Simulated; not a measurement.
## Electronic structure of CH3ClGeOS in real space

| atom | x (Å) | y (Å) | z (Å) |
| --- | --- | --- | --- |
| Cl | -2.5806 | 1.2814 | 0.0938 |
| Ge | -0.4713 | 1.0044 | 0.4042 |
| O | -0.0611 | -0.6986 | 0.7963 |
| C | 0.6614 | -1.0352 | -0.3605 |
| S | 0.7352 | 0.5328 | -1.3790 |
| H | -0.0377 | 2.0342 | 1.4486 |
| H | 0.1580 | -1.8230 | -0.9445 |
| H | 1.6882 | -1.3530 | -0.1146 |

Method: RKS PBE0-D4/def2-SVP.

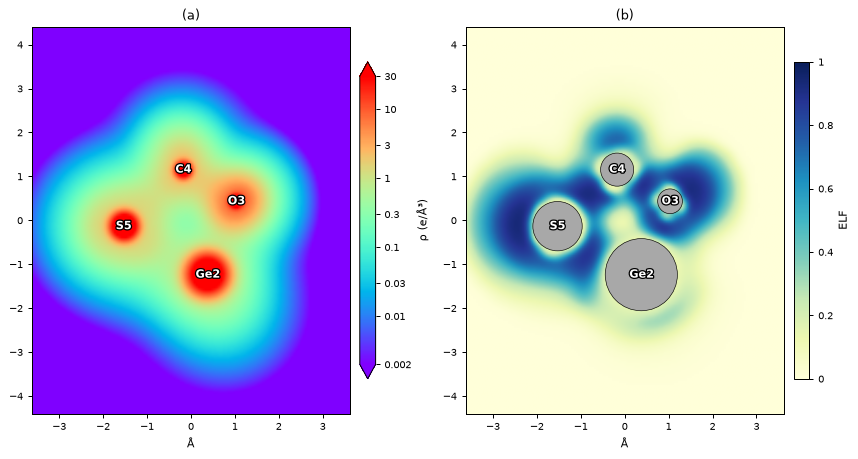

Figure 1. (a) total electron density; (b) electron localisation function on the plane of atoms O3, Ge2 and S5. Grey discs cover the atomic cores in the ELF map.

Interpret the plot.

- Atoms in the plane: Ge, O, C and S.
- C–O (1.40 Å): ρ is about 2.1 e/Å³ halfway, with its minimum of 1.8 e/Å³ about 0.5 Å from C; the ELF peaks at about 0.90 between the atoms: a shared but strongly polarised pair.
- Ge–O (1.80 Å): the density is about 0.95 e/Å³ at the midpoint; the ELF peaks at about 0.85 in the valence shell of O, 0.6 Å from its nucleus, and is about 0.35 at the midpoint.
- C–S (1.87 Å): the density is about 1.1 e/Å³ at the midpoint; the ELF peaks at about 0.90 between the atoms (a shared electron pair).
- Ge–S (2.20 Å): ρ is about 0.73 e/Å³ halfway; the ELF peaks at about 0.85 in the valence shell of S, 0.9 Å from its nucleus, and is about 0.75 at the midpoint.
- The ELF also peaks beside S5 and O3, away from the bonds: lone-pair regions.

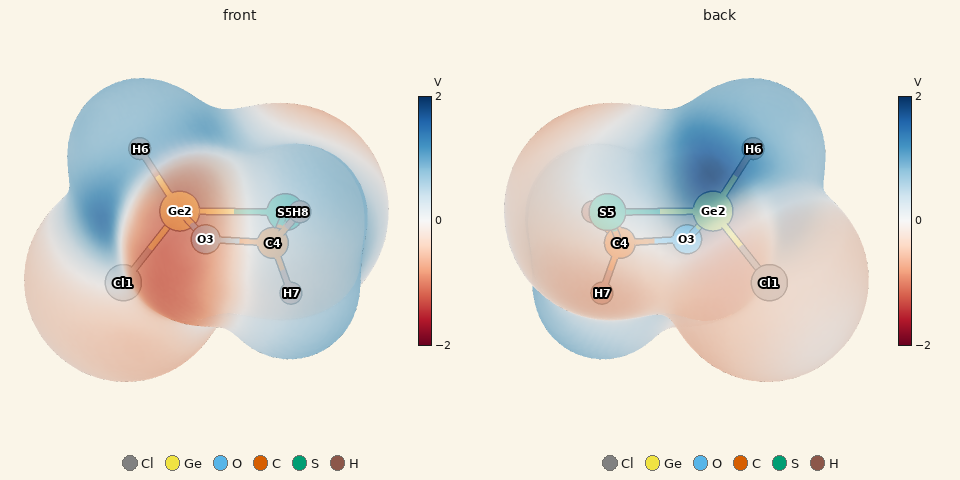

Figure 2. The molecular electrostatic potential painted on the density surface at 0.001 e/bohr³, seen from the front and from behind; red is negative and blue positive.

Where is the surface potential most negative and most positive?

The most negative region (about −1.2 V) lies over O3, the most positive (about +1.6 V) over Ge2. O3 is a likely acceptor of a hydrogen bond.

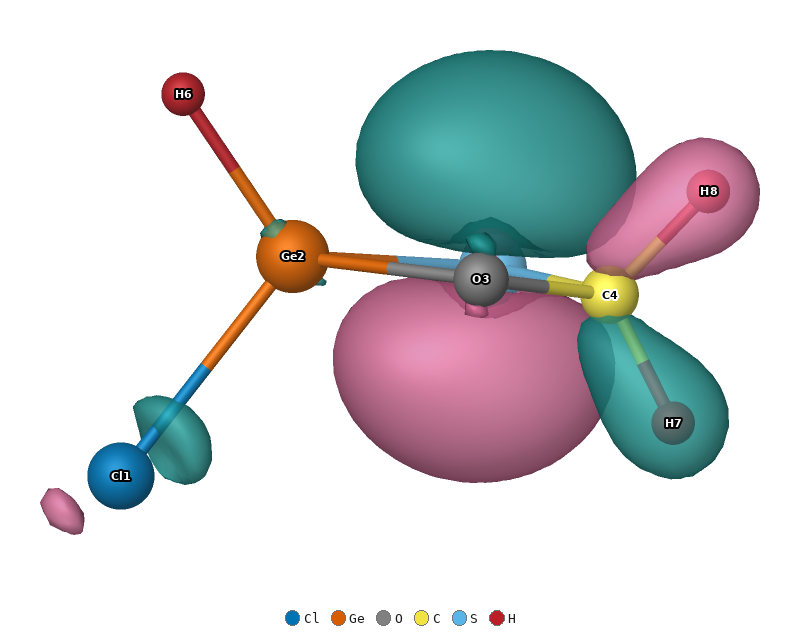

Figure 3. The HOMO at ±0.15 Å⁻³ᐟ² (teal and pink are the two phases), seen across its widest extent.

Where does this orbital lie, and at what energy?

Its weight (Hirshfeld) is mainly on S5 (about 75 %), Ge2 (about 10 %) and C4 (about 5 %); largely a lone pair of S5. Its energy is −7.39 eV.

The PBE0-D4/def2-SVP relaxation behind this (8 atoms in its input) took 27 s (wall time) on 2 threads of Arm Neoverse V1, with a peak memory of 0.28 GiB. Command: `dft run input.yaml --threads 2 --pin off --max-ram 3072MiB --backend cpu --events-out ev --progress --plain --runs-dir out`. The host was shared, and the program was a development build.
